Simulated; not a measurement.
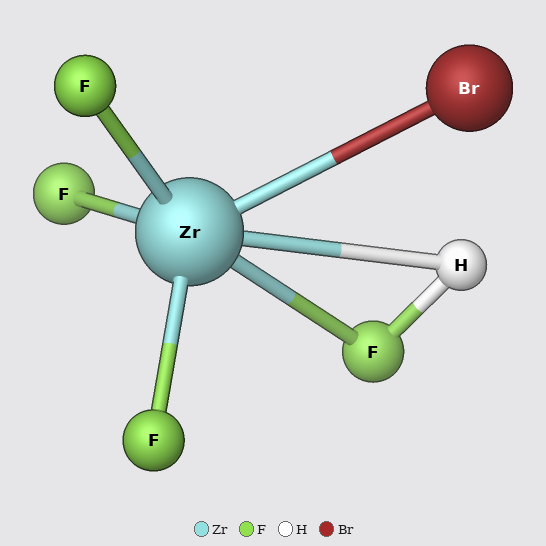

The structure as it stands in the input.

Input file:

```yaml
crystal:
  periodic: [false, false, false]
  atoms:
    - {symbol: Zr, position_ang: [-0.465021, -0.312673, 0.130885]}
    - {symbol: F, position_ang: [1.650512, 0.073121, 0.326559]}
    - {symbol: F, position_ang: [-0.013283, -2.042583, -0.483781]}
    - {symbol: F, position_ang: [-2.282934, -0.188555, -0.385178]}
    - {symbol: F, position_ang: [-0.591063, -0.139322, 2.009324]}
    - {symbol: H, position_ang: [1.524522, 0.894070, -0.329051]}
    - {symbol: Br, position_ang: [0.177266, 1.715942, -1.268857]}
basis:
  gaussian: {orbitals: def2-SVP}
hamiltonian: {xc: pbe0, dispersion: d4}
phonons: {}
scf: {lower_state_search: off}
```

Command:

```sh
dft run in.yaml --threads 8 --pin off --events-out ev --progress --plain --max-ram 19148MiB
```

What the program printed (its end):

```
mean field -82183.99295367 eV, -3020.2060347361 hartree, gradient 1.9e-6 eV, S^2 0.000000; 0 other end points of the search recorded, 0 dependent functions left out
the calculation of the forces begins
reference -82183.99301416 eV, -3020.2060369592 hartree; 42, 42 occupied and 82, 82 virtual orbitals, 1291 factors
these checks for a lower state are left out or cut short: stability, starts, cluster_reference, orbital_swaps, neighbouring_geometries, increment
1291 factors; integrals over basis functions are off by at most 2.8e-4 eV
mean field -82183.99364535 eV, -3020.2060601551 hartree, gradient 1.7e-6 eV, S^2 0.000000; 0 other end points of the search recorded, 0 dependent functions left out
the calculation of the forces begins
reference -82183.99370585 eV, -3020.2060623782 hartree; 42, 42 occupied and 82, 82 virtual orbitals, 1291 factors
these checks for a lower state are left out or cut short: stability, starts, cluster_reference, orbital_swaps, neighbouring_geometries, increment
1291 factors; integrals over basis functions are off by at most 2.8e-4 eV
mean field -82183.99797518 eV, -3020.2062192731 hartree, gradient 2.2e-6 eV, S^2 0.000000; 0 other end points of the search recorded, 0 dependent functions left out
the calculation of the forces begins
reference -82183.99803567 eV, -3020.2062214961 hartree; 42, 42 occupied and 82, 82 virtual orbitals, 1291 factors
Total energy: -82184.14352967 eV, -3020.2115683022 hartree
Atom 0 at    -0.465021    -0.312673     0.130885 Å, force    -1.219891    -1.115972     0.569039 eV/Å
Atom 1 at     1.650512     0.073121     0.326559 Å, force     0.822900     0.849724    -0.457324 eV/Å
Atom 2 at    -0.013283    -2.042583    -0.483781 Å, force    -0.001846     0.003979     0.000263 eV/Å
Atom 3 at    -2.282934    -0.188555    -0.385178 Å, force     0.000827    -0.000428     0.000501 eV/Å
Atom 4 at    -0.591063    -0.139322     2.009324 Å, force    -0.000738     0.000537    -0.004278 eV/Å
Atom 5 at     1.524522     0.894070    -0.329051 Å, force     0.391602    -0.861609     0.747784 eV/Å
Atom 6 at     0.177266     1.715942    -1.268857 Å, force     0.007147     1.123770    -0.855986 eV/Å
Dipole moment:     0.336712     0.261199    -0.121307 e Å
Vibrations: 35.42 77.77 124.61 149.76 174.65 182.14 229.89 326.19 398.54 686.17 696.54 709.18 859.05 1094.57 2005.36 cm⁻¹, zero-point energy 0.480429 eV
Checks for a lower state left out: stability, starts, cluster_reference, orbital_swaps, neighbouring_geometries, increment
```

Run time: the PBE0-D4/def2-SVP run behind this (7 atoms in its input) needed 3.6 min on 8 threads of Intel Xeon at 2.5 GHz. The host was shared, so the time is rough. The program was a development build.
